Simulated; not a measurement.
# States layer by layer in La/Mg(0001)

The density of states of La/Mg(0001), projected onto the atoms of each layer (PBE, 6 × 6 k-points in the plane). Symbols along the top name the layers, the dashed line is the Fermi level. The brightest or darkest 1 % of values share one colour.

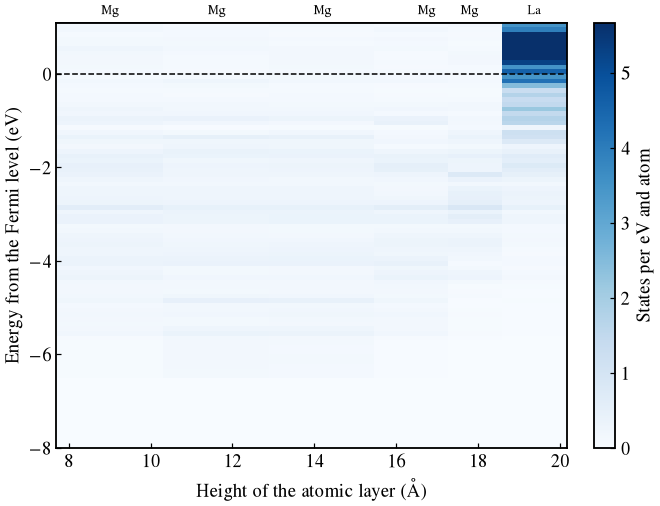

Within 1 eV of the Fermi level the La layer at 19.4 Å (one atom a cell, where full layers have four) has the most states, 10.32 per eV and atom, and the Mg layer at 17.8 Å (one atom a cell, where full layers have four) the fewest, 0.12. There is one La atom to 35.7 Å² of surface. La sits on the upper face alone, in fcc hollows; whether it would rather sit elsewhere isn't told here. The lower face is bare. Only some of the empty bands were computed, so the map stops below the last of them and may lack states near its top.

Run time: 2.3 min on 4 threads of Arm Neoverse V1, shared host (relaxation of atoms and DOS, PBE, LaMg16, 17 atoms, k-mesh 6×6×1, cutoff 420 eV).
